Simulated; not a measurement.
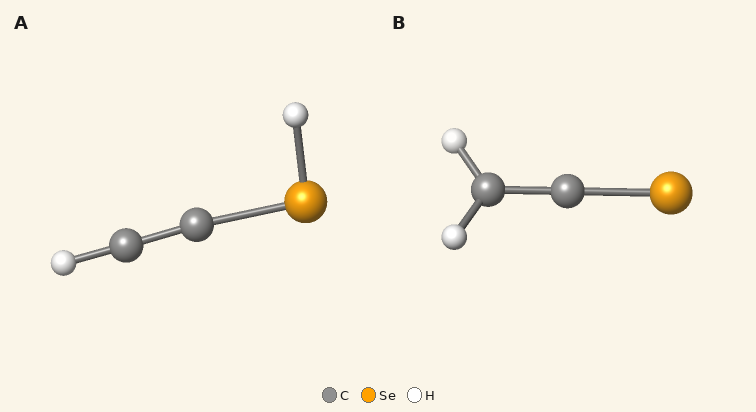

2 stationary structures of one formula. Geometries: PBE0-D4/def2-TZVP. Electronic energies: RHF-CCSD(T) (frozen core)/def2-TZVPP, without zero-point energy. No frequency run is at hand to confirm each as a minimum.

### Which is lowest in energy, and by how much?

B is lowest; A lies 12.8 kcal/mol above it.

Time and hardware: of two timed runs behind this (CCSD(T)/def2-TZVPP), the shorter took 14 s of wall time and the longer 15 s, on 2 threads of Arm Neoverse V2. Shared hosts; development build.
